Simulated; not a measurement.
SbCl3 (antimony trichloride): the energy, rung by rung

SbCl3 has 4 atoms, charge 0, and is taken as a singlet. As SMILES, `[Cl][Sb]([Cl])[Cl]`. The shape is that of a PBE0-D4/def2-TZVP optimisation.

```xyz
4

Cl    0.4866    0.2837    1.9650
Sb    0.8059   -0.2239   -0.2908
Cl   -0.9439   -1.7527   -0.5125
Cl   -0.2930    1.6325   -1.1821
```

Each level gives the energy change with the Cl1–Sb2 bond stretched from 2.334 to 2.684 Å (eV). The values are calculated.

```
                                            level                    kind  program  value (eV)  CPU time (all runs)
       HF/def2-SVPD (core potential) (restricted)            Hartree–Fock  unnamed        0.45                 15 s
    SVWN5/def2-SVPD (core potential) (restricted)                     LDA  unnamed        0.40                 15 s
     BLYP/def2-SVPD (core potential) (restricted)                     GGA  unnamed        0.14                 22 s
   r2SCAN/def2-SVPD (core potential) (restricted)                meta-GGA  unnamed        0.34                 48 s
    B3LYP/def2-SVPD (core potential) (restricted)           global hybrid  unnamed        0.27                 34 s
CAM-B3LYP/def2-SVPD (core potential) (restricted)  range-separated hybrid  unnamed        0.39                 40 s
  wB97M-V/def2-SVPD (core potential) (restricted)  range-separated hybrid  unnamed        0.44              4.6 min
    wB97X/def2-SVPD (core potential) (restricted)  range-separated hybrid  unnamed        0.43              1.9 min
      MP2/def2-SVPD (core potential) (restricted)     perturbation theory  unnamed        0.37                 19 s
     CCSD/def2-SVPD (core potential) (restricted)   coupled cluster or CI  unnamed        0.35                 52 s
```

The first shape isn't each level's own minimum. The values span 0.14 to 0.45 eV. In the correlated wave-function rows the outer d shell of Sb is correlated, in sets not made for it. CPU times are rough (shared hosts).

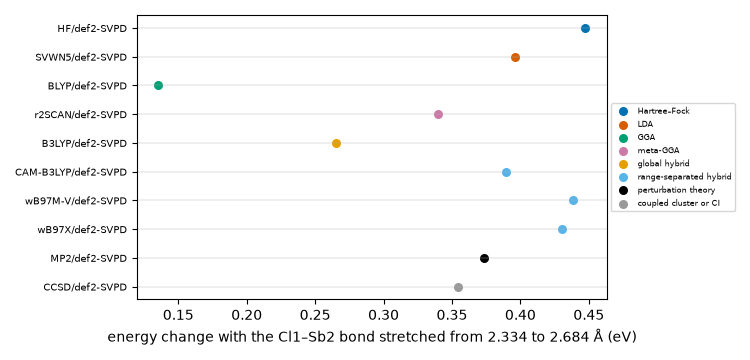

The values of the table, level by level.

Timing: 20 timed runs behind this (inputs of 4 atoms) took 7.5 s to 2.4 min of wall time each (median 19 s), on one thread of Arm Neoverse V1. Launch command of the longest: `dft run in.yaml --threads 1 --pin off --max-ram 2610MiB --events-out events.jsonl --progress --plain --runs-dir runs`. The machines were shared, and the program was a development build.
